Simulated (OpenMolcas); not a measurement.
**AsH3 (SMILES [AsH3]) in OpenMolcas**

Wanted: the vertical excitations of AsH3.

The results are computed with OpenMolcas 26.06.

## Step 1: The structure to begin with

AsH3 has 4 atoms, charge 0, and is taken as a singlet. SMILES: `[AsH3]`. Geometry: relaxed at PBE0-D4/def2-TZVP.

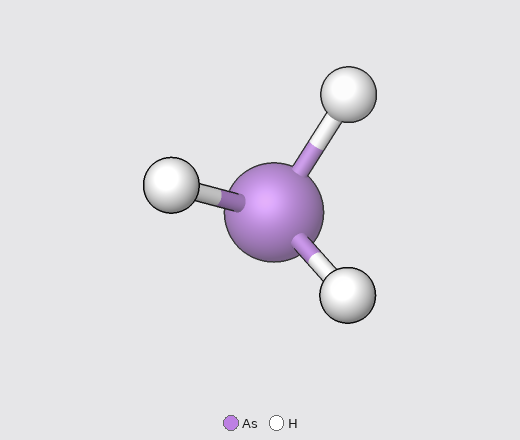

The structure, seen from a chosen angle (arsenic purple, hydrogen white).

## Step 2: The run

The input, step13.inp:

```
>>> EXPORT MOLCAS_PRINT=2

&GATEWAY
  Coord
  4
  angstrom
  As      -0.215800       0.487600      -0.346000
  H        0.349900       0.630300       1.059400
  H       -1.068000      -0.705500       0.061100
  H        0.933900      -0.412500      -0.774500
  Basis
  ANO-RCC-VDZ
  Group
  NoSym

&SEWARD

&RASSCF
  FileOrb
  $CurrDir/step2.RasOrb
  Spin
  1
  Nactel
  8 0 0
  Inactive
  14
  Ras2
  35
  CIRoot
  5 5 1
  OrbListing
  Nothing
  OrbAppear
  Compact

&CASPT2
  Multistate
  all
```

Launch:

```bash
$ export MOLCAS_MEM=1860
$ pymolcas step13.inp > step13.log
```

Standard output:

```text
--- Start Module: gateway ---

                                              &GATEWAY

                       available to each process: 1.9 GB of memory, 1 thread

++    Symmetry information:
      ---------------------

                    Character Table for C1

                             E
                    a        1  x, y, xy, Rz, z, xz, Ry, yz, Rx, I
--

++    Basis set information:
      ----------------------

      Basis set label: AS.ANO-RCC...5S4P1D.

      Electronic valence basis set:
      ------------------
      Associated Effective Charge  33.000000 au
      Associated Actual Charge     33.000000 au
      Nuclear Model: Point charge

      Shell  nPrim  nBasis  Cartesian Spherical Contaminant
         s      20       5        X
         p      17       4        X
         d      11       1                 X

      Basis set label: H.ANO-RCC...2S.

      Electronic valence basis set:
      ------------------
      Associated Effective Charge   1.000000 au
      Associated Actual Charge      1.000000 au
      Nuclear Model: Point charge

      Shell  nPrim  nBasis  Cartesian Spherical Contaminant
         s       8       2        X
--

++    Molecular structure info:
      -------------------------

[... 67 lines left out ...]
                   Integrals are discarded if absolute value <: 1.00E-14
                   Integral cutoff threshold is set to       <: 1.00E-16

            Nuclear Potential Energy             35.15317793 au

      Basis set specifications :
      Symmetry species         a
      Basis functions           28

--- Stop Module: seward /rc=_RC_ALL_IS_WELL_ ---
--- Module seward spent 1 second ---

--- Start Module: rasscf ---

                                              &RASSCF

                       available to each process: 1.9 GB of memory, 1 thread

 ****************** ERROR *******************
 ###############################################################################
 ###    ERROR: Erroneous nr of orbitals.                                     ###
 ###############################################################################
 Inappropriate nr of orbitals. One or more of
 these orbital counts is wrong or too large.
  Negative values.
    All orbitals:  28
          Frozen:   0
        Inactive:  14
          Active:  35
           RAS-1:   0
           RAS-2:  35
           RAS-3:   0
       Secondary: -21
         Deleted:   0
 Basis functions:  28
  Have you used a too small basis set?
 ********************************************
--- Stop Module: rasscf /rc=_RC_INPUT_ERROR_ ---

.####################.
.# User input error #.
.####################.

    Timing: Wall=1.84 User=1.41 System=0.37
```

Run time: 2 s. Hardware: 1 thread of Intel Xeon Platinum 8488C (Sapphire Rapids), shared host; peak memory 0.41 GiB.

## Step 3: Diagnosis

The program broke off before the end.

The log says `ERROR: Erroneous nr of orbitals.`. The fault: the active space holds more orbitals than the basis has.
